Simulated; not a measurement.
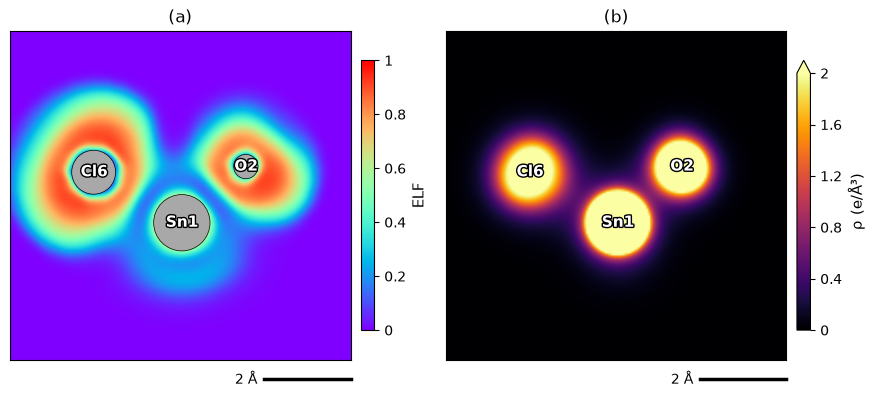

Figure. Cl2H2OSn. (a) ELF; (b) electron density on the plane of atoms O2, Sn1 and Cl6. Grey discs cover the atomic cores in the ELF map.

Core potentials replace the inner electrons of Sn.

Method: RKS B3LYP/def2-SVP.

```xyz
6

Sn   -0.1579    0.0800   -0.0637
O    -0.4663    0.2107    1.8831
H    -0.1386   -0.5593    2.3711
Cl    2.1527   -0.1751   -0.4566
H    -0.7822    1.4895   -0.7874
Cl   -1.1991   -1.8740   -0.8738
```

> Describe what can be read from this map.

- The section cuts through Sn, O and Cl sites.
- Sn–O (1.98 Å): the density is about 0.74 e/Å³ at the midpoint; the ELF peaks at about 0.85 in the valence shell of O, 0.6 Å from its nucleus, and drops to about 0.15 between the two atoms.
- Sn–Cl (2.36 Å): ρ at the midpoint is about 0.53 e/Å³; the ELF peaks at about 0.80 in the valence shell of Cl, 0.8 Å from its nucleus, and drops to about 0.15 between the two atoms.
- The ELF also peaks beside Cl6 and O2, away from the bonds: lone-pair regions.

Run time: the B3LYP/def2-SVP relaxation behind this (6 atoms in its input) needed 57 s of wall time on one thread of Arm Neoverse V1, with a peak memory of 0.19 GiB. The host was shared, and the program was a development build.
